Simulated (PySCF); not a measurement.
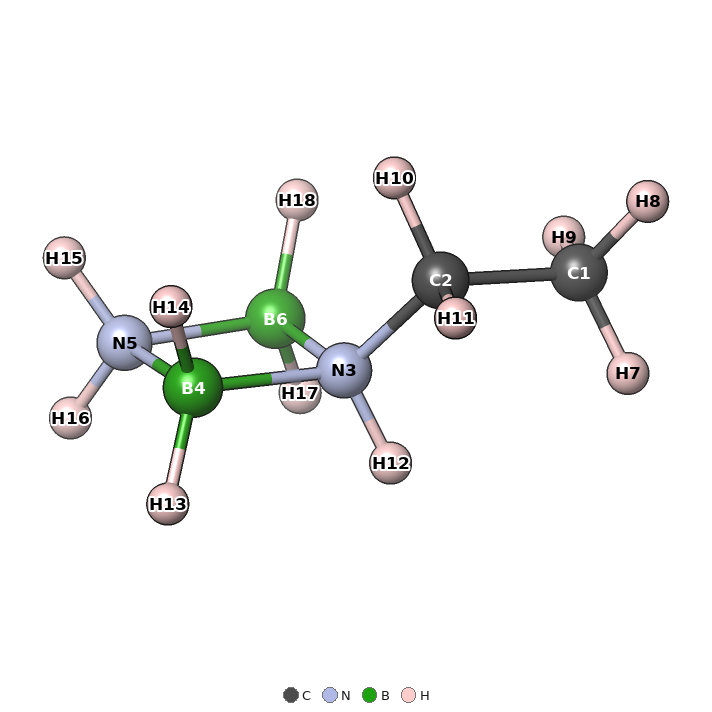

Atoms fade into the background with distance from the viewer. The computed structure is the end point of a GFN2-xTB optimisation. No frequency run is at hand to confirm it as a minimum.

### How is the 4-membered ring N3–B4–N5–B6 puckered?

It is planar. The Cremer–Pople amplitude Q is 0.04 Å.

### Give the torsion angles round the ring, beginning with the bond from its second to its third atom.

−3°, 3°, −3°, 3°.

Time and hardware: the TDDFT CAM-B3LYP/def2-SVPD run behind this (18 atoms in its input) took 78 s of wall time on one thread of Arm Neoverse N1, with a peak memory of 0.94 GiB. The host was shared with other jobs.
